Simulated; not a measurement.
# Work function of Rh(100) under Se

PBE-D3(BJ) in the unnamed code; the work function is that of the covered face.

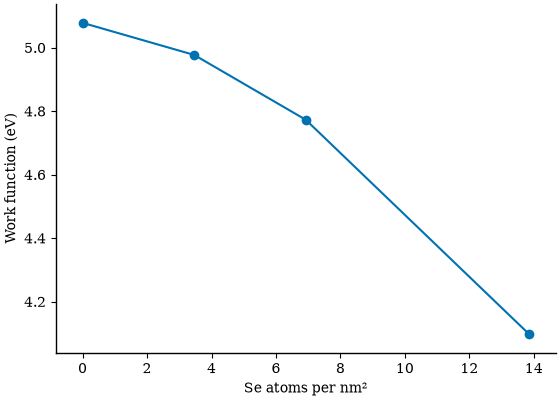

The clean face has 5.08 eV. With Se the work function falls to 4.10 eV at 13.9 per nm², the densest layer that was run. Se was placed at bridge sites in every run. Whether layers this dense form on the real surface, or with other sites, isn't tested.

| Se per nm² | work function (eV) |
| --- | --- |
| 0.00 | 5.08 |
| 3.46 | 4.98 |
| 6.93 | 4.77 |
| 13.85 | 4.10 |

Unless a measurement is named, the values are calculated.

Measured cost of this study's runs, whether or not they are used above (unnamed code, PBE-D3(BJ), cutoff 420 eV), all on 4 threads of Arm Neoverse N1, shared host:

| run | formula | atoms | k-mesh | wall time |
| --- | --- | --- | --- | --- |
| relaxation of atoms | Rh | 4 | 11×11×1 | 21 s |
| relaxation of atoms and DOS | Rh16Se | 17 | 6×6×1 | 10 min |
| relaxation of atoms and DOS | Rh8Se | 18 | 6×6×1 | 13 min |
| relaxation of atoms | Rh4Se | 5 | 11×11×1 | 90 s |
